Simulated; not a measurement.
# Yb4EuB23: single-point calculation (part 1 of 2)

The run: single-point calculation of Yb4EuB23 (defect cell, 28 atoms in the cell). Method and program: DFT PBE, scalar-relativistic, plane waves, PAW, spin-polarised.

It belongs to a series of runs on one base structure; here: search for the state of the open shells. Figures and captions count atoms from 1; the log counts them from 0 in places.

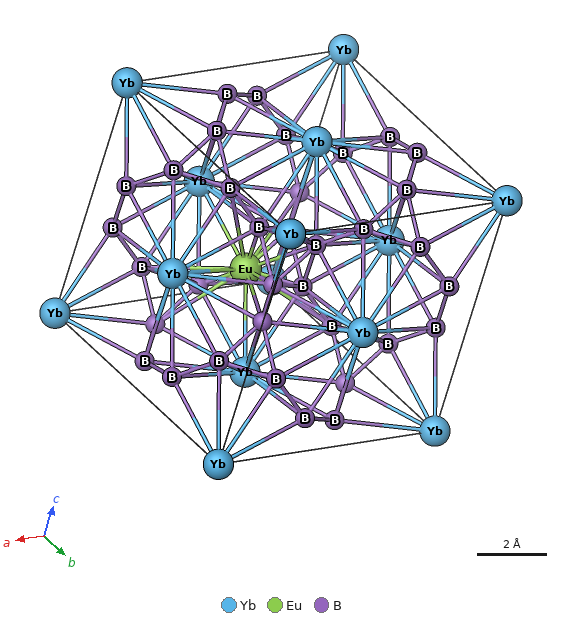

The structure (ball-and-stick view of the cell of the calculation, seen at an oblique angle). An atom can appear more than once, as a periodic image.

## Results in brief

- outcome: converged
- electrons treated: 182
- free energy: −67520.5978 eV
- Fermi energy: 13.003 eV
- gap on the k-point mesh: 0.58 eV
- net moment of the cell: 6.00 μB
- integrated absolute moment: 6.86 μB
- largest force (length of the vector): 20.388 eV/Å
- hardware: 8 threads of Arm Neoverse V2, 24 GiB of memory available, shared host
- wall time: 3.7 s (CPU time 19 s)
- peak memory: 0.6 GiB

## Remarks

The k-point mesh is coarse (a preliminary or cheap run), so energies and forces are approximate. The electronic state found may not be the lowest one. Warnings of the run: the state was not tested for a lower one. So coarse a mesh can miss the band edges, so the true gap of this method can be much smaller, or zero.

## Input file
```yaml
crystal:
  lattice:
    - [-4.1232500055, 4.1232500055, 4.1232500055]
    - [4.1232500055, -4.1232500055, 4.1232500055]
    - [4.1232500055, 4.1232500055, -4.1232500055]
  atoms:
    - { symbol: Yb, position: [0.0, 0.0, 0.0] }
    - { symbol: Yb, position: [0.5, 0.5, 0.0] }
    - { symbol: Yb, position: [0.5, 0.0, 0.5] }
    - { symbol: Yb, position: [0.0, 0.5, 0.5] }
    - { symbol: Eu, position: [0.5, 0.3502353603, 0.3502353603], spin: 6.0 }
    - { symbol: B, position: [0.0, 0.8502353604, 0.3502353603] }
    - { symbol: B, position: [0.0, 0.3502353603, 0.8502353604] }
    - { symbol: B, position: [0.5, 0.8502353604, 0.8502353604] }
    - { symbol: B, position: [0.5, 0.6497646396, 0.6497646396] }
    - { symbol: B, position: [0.0, 0.1497646396, 0.6497646396] }
    - { symbol: B, position: [0.0, 0.6497646396, 0.1497646396] }
    - { symbol: B, position: [0.5, 0.1497646396, 0.1497646396] }
    - { symbol: B, position: [0.3502353603, 0.3502353603, 0.5] }
    - { symbol: B, position: [0.8502353604, 0.8502353604, 0.5] }
    - { symbol: B, position: [0.8502353604, 0.3502353603, 0.0] }
    - { symbol: B, position: [0.3502353603, 0.8502353604, 0.0] }
    - { symbol: B, position: [0.6497646396, 0.6497646396, 0.5] }
    - { symbol: B, position: [0.1497646396, 0.1497646396, 0.5] }
    - { symbol: B, position: [0.1497646396, 0.6497646396, 0.0] }
    - { symbol: B, position: [0.6497646396, 0.1497646396, 0.0] }
    - { symbol: B, position: [0.3502353603, 0.5, 0.3502353603] }
    - { symbol: B, position: [0.8502353604, 0.0, 0.3502353603] }
    - { symbol: B, position: [0.8502353604, 0.5, 0.8502353604] }
    - { symbol: B, position: [0.3502353603, 0.0, 0.8502353604] }
    - { symbol: B, position: [0.6497646396, 0.5, 0.6497646396] }
    - { symbol: B, position: [0.1497646396, 0.0, 0.6497646396] }
    - { symbol: B, position: [0.1497646396, 0.5, 0.1497646396] }
    - { symbol: B, position: [0.6497646396, 0.0, 0.1497646396] }
basis:
  ecutwfc: 420
  xc_grid: 2
kpoints:
  mp_grid: { grid: [1, 1, 1], shift: [0.0, 0.0, 0.0] }
hamiltonian:
  xc: pbe
scf:
  occupations: { method: gaussian, width: 0.05 }
output:
  forces: true
  stress: false
  eigenvalues: true
  populations: true
  hubbard: { sites: [{ species: Eu, l: f }, { species: Yb, l: f }] }
magnetization:
  spin_polarized: true
```

Launched with:
```bash
dft run input.yaml --threads 8 --pin off --max-ram 14336MiB --backend cpu --events-out ev --progress --plain --runs-dir out
```

## Output
```
Warning: where an SCF of this run starts from atoms to list the orders of its open shells, Eu (site 4, from 0) starts with 6.32 μB on its 4f shell, in the place of the 6.00 μB that the deck gives it: an open f shell starts with all that it can hold by Hund's first rule. To start from spheres of the given moment, type scf.initial_density.shell_occupations: []
Yb: projections on atomic orbitals take those of the free atom [Kr 4d10] 4f14 5s2 5p6 5d0 6s2, of charge +0.00 (hamiltonian.pseudopotentials.projection_atoms); the dataset's partial waves leave at most 1.5e-4 of an orbital's norm unspanned inside its sphere
Eu: projections on atomic orbitals take those of the free atom [Kr 4d10] 4f7 5s2 5p6 5d0 6s2, of charge +0.00 (hamiltonian.pseudopotentials.projection_atoms); the dataset's partial waves leave at most 1.0e-3 of an orbital's norm unspanned inside its sphere
Engine: dft, aarch64-unknown-linux-gnu
Pseudopotentials: kind: paw
Pseudopotential: Yb, paw, valence charge 24, recommended cutoff 420 eV (normal), Yb.paw
Pseudopotential: Eu, paw, valence charge 17, recommended cutoff 420 eV (normal), Eu.paw
Pseudopotential: B, paw, valence charge 3, recommended cutoff 420 eV (normal), B.paw
Functional definition: PBE
  parameter kappa = 0.804
  parameter beta = 0.06672455060314922
  exchange = pbe_x(kappa = kappa, mu = beta*pi^2/3)
  correlation = pbe_c(beta = beta)
Crystal: 28 atoms, lattice volume = 280.401 Å³
Basis set: ecut = 420 eV, 5425 PW (Γ), exchange–correlation on 96×96×96 points (8 copies of the dense FFT grid, shifted against one another)
Bands: 122, of which v1, the nominal top of the filled ones, is band 91 counted from 1 (90 counted from 0)
Symmetry: 8 space group operations
Space group: I4mm (ITA 107), of the structure as read, at distance tolerance 6.5e-5 Å
Magnetic group: BNS 107.227 (UNI 887), of the structure as read, at distance tolerance 6.5e-5 Å
k-points: 1
Non-local potential: Yb, projectors of the file, l = 0: 3, l = 1: 2, l = 2: 2, l = 3: 3
Non-local potential: Eu, projectors of the file, l = 0: 3, l = 1: 2, l = 2: 2, l = 3: 3
Non-local potential: B, projectors of the file, l = 0: 2, l = 1: 2, l = 2: 1
PAW form: soft (Blöchl's): semilocal exchange-correlation on the pseudo side does not see the compensation charge
PAW one-centre angular grid: Yb, 590 points (default); XC on 64 Gauss nodes
PAW one-centre angular grid: Eu, 590 points (default); XC on 64 Gauss nodes
PAW one-centre angular grid: B, 110 points (default); XC on 64 Gauss nodes
Initial density: superposition of atomic densities (chi_scale 0.1, normalization cell)
Starting moments: Σ|m| = 6 μB on 1 of 28 sites
Initial wavefunctions: pseudopotential atomic-orbital guess
Functional: x = pbe(κ = 0.804, μ = 0.2195149727645171), c = pbe(β = 0.06672455060314922)
SCF iter   1: F=—  HF=-67552.688329 eV  |F-HF|=—  |Δ(HF+E_count)|=         —  Δρ=9.65e-2 (↑9.65e-2 ↓5.99e-2)  dr2=1.09e2  dr2_m=4.12e0  M=4.000 μB ∫|m|=7.578 μB  β_m=0.30  ethr=3.10e-3  ⟨swp⟩=6.5  Hψ=1144  notcnv=0  defer=2
Mixer restart at iter 1: flushing history
preconditioner: auto → Resta (q_TF=auto, 2.539 Å⁻¹)  ε∞=7.4  [insulator: Δε(μ)=0.343 eV  Ē_g=11.533 eV  σ=0.050 eV  W_gap=0.52  n_scr=78 (ndim 8)  ℏωp=29.1 eV  f_vac=0.000  D(μ)=71.31/eV (n_scr^D=1480)  ε∞_Penn≈7.4]
spin=Collinear: Resta preconditioning applied to the charge; magnetization (m = ρ↑ − ρ↓) channel mixes plain (no charge-response kernel on spin).
SCF iter   2: F=—  HF=-67534.851742 eV  |F-HF|=—  |Δ(HF+E_count)|=    1.78e1  Δρ=4.83e-2 (↑4.83e-2 ↓4.15e-2)  dr2=5.15e1  dr2_m=5.45e-1  M=5.147 μB ∫|m|=7.714 μB  β_m=0.48  ethr=3.10e-3  ⟨swp⟩=5.5  Hψ=533  notcnv=0  defer=47
preconditioner: auto → Kerker (q_TF=auto, 2.539 Å⁻¹)  [metal: Δε(μ)=0.028 eV  Ē_g=11.442 eV  σ=0.050 eV  W_gap=0.30  n_scr=78 (ndim 8)  ℏωp=29.1 eV  f_vac=0.000  D(μ)=72.05/eV (n_scr^D=1504)]
spin=Collinear: Kerker preconditioning applied to the charge; magnetization (m = ρ↑ − ρ↓) channel mixes plain (no charge-response kernel on spin).
SCF iter   3: F=—  HF=-67523.032600 eV  |F-HF|=—  |Δ(HF+E_count)|=    1.18e1  Δρ=2.76e-2 (↑2.03e-2 ↓2.76e-2)  dr2=1.09e1  dr2_m=2.47e-1  M=6.000 μB ∫|m|=6.955 μB  β_m=0.42  ethr=3.10e-3  ⟨swp⟩=5.0  Hψ=567  notcnv=0  defer=46
SCF iter   4: F=—  HF=-67519.020861 eV  |F-HF|=—  |Δ(HF+E_count)|=    4.01e0  Δρ=1.77e-2 (↑1.77e-2 ↓9.71e-3)  dr2=1.74e0  dr2_m=1.19e-1  M=6.000 μB ∫|m|=7.076 μB  β_m=0.51  ethr=3.10e-3  ⟨swp⟩=4.5  Hψ=515  notcnv=0  defer=43
SCF iter   5: F=—  HF=-67519.620305 eV  |F-HF|=—  |Δ(HF+E_count)|=   5.99e-1  Δρ=1.19e-2 (↑1.19e-2 ↓4.61e-3)  dr2=6.86e-1  dr2_m=6.00e-2  M=6.000 μB ∫|m|=7.116 μB  β_m=0.53  ethr=9.57e-4  ⟨swp⟩=3.5  Hψ=493  notcnv=0  defer=46
SCF iter   6: F=—  HF=-67520.114513 eV  |F-HF|=—  |Δ(HF+E_count)|=   4.94e-1  Δρ=7.34e-3 (↑7.34e-3 ↓4.54e-3)  dr2=2.98e-1  dr2_m=2.39e-2  M=6.000 μB ∫|m|=6.909 μB  β_m=0.65  ethr=3.77e-4  ⟨swp⟩=4.0  Hψ=480  notcnv=0  defer=47
SCF iter   7: F=—  HF=-67520.437430 eV  |F-HF|=—  |Δ(HF+E_count)|=   3.23e-1  Δρ=4.65e-3 (↑4.65e-3 ↓3.10e-3)  dr2=1.83e-1  dr2_m=3.95e-3  M=6.000 μB ∫|m|=6.861 μB  β_m=0.83  ethr=1.64e-4  ⟨swp⟩=3.0  Hψ=456  notcnv=0  defer=47
SCF iter   8: F=—  HF=-67520.594319 eV  |F-HF|=—  |Δ(HF+E_count)|=   1.57e-1  Δρ=1.00e-3 (↑1.00e-3 ↓9.53e-4)  dr2=1.71e-2  dr2_m=1.52e-4  M=6.000 μB ∫|m|=6.789 μB  β_m=0.91  ethr=1.00e-4  ⟨swp⟩=3.5  Hψ=476  notcnv=0  defer=47
SCF iter   9: F=—  HF=-67520.595034 eV  |F-HF|=—  |Δ(HF+E_count)|=   7.15e-4  Δρ=6.20e-4 (↑6.20e-4 ↓4.13e-4)  dr2=3.88e-3  dr2_m=1.01e-4  M=6.000 μB ∫|m|=6.805 μB  β_m=0.96  ethr=9.39e-6  ⟨swp⟩=2.0  Hψ=453  notcnv=0  defer=47
SCF iter  10: F=—  HF=-67520.597798 eV  |F-HF|=—  |Δ(HF+E_count)|=   2.76e-3  Δρ=2.71e-4 (↑2.71e-4 ↓1.81e-4)  dr2=7.93e-4  dr2_m=2.60e-5  M=6.000 μB ∫|m|=6.806 μB  β_m=0.98  ethr=2.13e-6  ⟨swp⟩=3.0  Hψ=435  notcnv=0  defer=47
SCF iter  11: F=—  HF=-67520.598294 eV  |F-HF|=—  |Δ(HF+E_count)|=   4.96e-4  Δρ=1.32e-4 (↑1.32e-4 ↓5.70e-5)  dr2=1.48e-4  dr2_m=8.90e-6  M=6.000 μB ∫|m|=6.810 μB  β_m=0.99  ethr=4.36e-7  ⟨swp⟩=2.0  Hψ=426  notcnv=0  defer=47
SCF iter  12: F=—  HF=-67520.598399 eV  |F-HF|=—  |Δ(HF+E_count)|=   1.05e-4  Δρ=6.88e-5 (↑6.88e-5 ↓4.92e-5)  dr2=3.54e-5  dr2_m=1.57e-6  M=6.000 μB ∫|m|=6.811 μB  β_m=0.83  ethr=8.14e-8  ⟨swp⟩=2.5  Hψ=427  notcnv=0  defer=47
SCF iter  13: F=—  HF=-67520.597752 eV  |F-HF|=—  |Δ(HF+E_count)|=   6.46e-4  Δρ=3.09e-5 (↑3.09e-5 ↓1.59e-5)  dr2=6.66e-6  dr2_m=2.54e-7  M=6.000 μB ∫|m|=6.812 μB  β_m=0.68  ethr=1.95e-8  ⟨swp⟩=3.0  Hψ=605  notcnv=0  defer=47
SCF iter  14: F=—  HF=-67520.597750 eV  |F-HF|=—  |Δ(HF+E_count)|=   1.96e-6  Δρ=1.26e-5 (↑1.26e-5 ↓6.91e-6)  dr2=1.49e-6  dr2_m=7.80e-8  M=6.000 μB ∫|m|=6.812 μB  β_m=0.83  ethr=3.66e-9  ⟨swp⟩=2.0  Hψ=426  notcnv=0  defer=47
SCF iter  15: F=—  HF=-67520.597750 eV  |F-HF|=—  |Δ(HF+E_count)|=   1.84e-7  Δρ=9.21e-6 (↑9.21e-6 ↓4.20e-6)  dr2=4.93e-7  dr2_m=3.72e-8  M=6.000 μB ∫|m|=6.812 μB  β_m=0.75  ethr=8.17e-10  ⟨swp⟩=2.5  Hψ=434  notcnv=0  defer=47
SCF iter  16: F=—  HF=-67520.597750 eV  |F-HF|=—  |Δ(HF+E_count)|=   8.59e-8  Δρ=3.88e-6 (↑3.88e-6 ↓2.79e-6)  dr2=1.88e-7  dr2_m=2.12e-9  M=6.000 μB ∫|m|=6.812 μB  β_m=0.88  ethr=2.71e-10  ⟨swp⟩=2.0  Hψ=404  notcnv=0  defer=47
SCF iter  17: F=—  HF=-67520.597750 eV  |F-HF|=—  |Δ(HF+E_count)|=   4.74e-9  Δρ=6.56e-7 (↑6.56e-7 ↓6.12e-7)  dr2=8.35e-9  dr2_m=9.42e-11  M=6.000 μB ∫|m|=6.812 μB  β_m=0.94  ethr=1.04e-10  ⟨swp⟩=2.0  Hψ=426  notcnv=0  defer=47
SCF iter  18: F=-67520.597750 eV  HF=-67520.597751 eV  |F-HF|=4.46e-8  |Δ(HF+E_count)|=   1.11e-8  Δρ=2.22e-6 (↑2.22e-6 ↓1.22e-6)  dr2=3.03e-8  dr2_m=7.90e-10  M=6.000 μB ∫|m|=6.812 μB  ethr=4.59e-12  ⟨swp⟩=14.0  Hψ=1435  notcnv=0
SCF 1 converged in 18 iterations: F = -67520.597750 eV  dr2 = 3.03e-8
  greatest PAW one-centre occupation: 1.004 electrons in one spin orbital (limit 2), on the Eu atom at site 4 (counted from 0), in its partial waves of l = 0
```

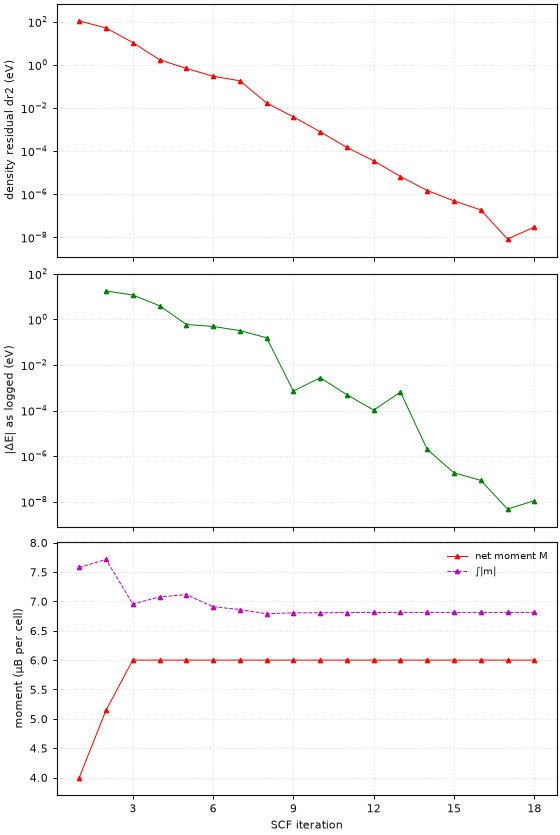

Convergence of the self-consistent field: density residual dr2, size of the energy change and magnetic moment against the SCF iteration. The residual comes down, with one marked jump up, by a factor of about 4, at step 18. The net moment goes from 4.0 to 6.0 μB per cell.

```
SCF converged after 18 iterations
Magnetization: 6.0000 μB (94.0000 up, 88.0000 down)
Absolute magnetization: 6.8586 μB (∫|ρ↑−ρ↓|, with the PAW one-centre terms)
Spin contamination: 0.4552 ħ² per cell (⟨S²⟩ above its minimum at these occupations)
Per-site moments (μB) at R_I (Å): [(-0.020040947745133902, 1.250075639932107), (-0.020040947745134118, 1.2500756399321071), (-0.020040947745134534, 1.250075639932107), (-0.02004094774513346, 1.2500756399321071), (5.014337063143549, 0.6819374926888129), (0.004499075713057034, 0.6819374928588968), (0.0044990757130569025, 0.6819374928588968), (-0.004852884244252612, 0.6819374930289809), (0.008543696587335933, 0.6819374930289809), (-0.002288176615137489, 0.6819374928588968), (-0.002288176615137435, 0.6819374928588968), (0.004565568527618733, 0.6819374926888129), (-0.0156551339490156, 0.6819374928588969), (0.0048066916330500005, 0.6819374928588966), (-0.0019793344510197807, 0.681937492858897), (0.004854138232079215, 0.6819374928588972), (-0.01565513394901553, 0.6819374928588966), (0.004806691633049755, 0.6819374928588969), (-0.001979334451019807, 0.6819374928588972), (0.004854138232079231, 0.681937492858897), (-0.015655133949015586, 0.681937492858897), (-0.0019793344510198488, 0.6819374928588968), (0.004806691633049864, 0.6819374928588968), (0.0048541382320789715, 0.6819374928588968), (-0.01565513394901554, 0.6819374928588968), (-0.001979334451019923, 0.6819374928588968), (0.004806691633049758, 0.681937492858897), (0.00485413823207902, 0.6819374928588968)]
Free energy (F): -67520.597750 eV
```
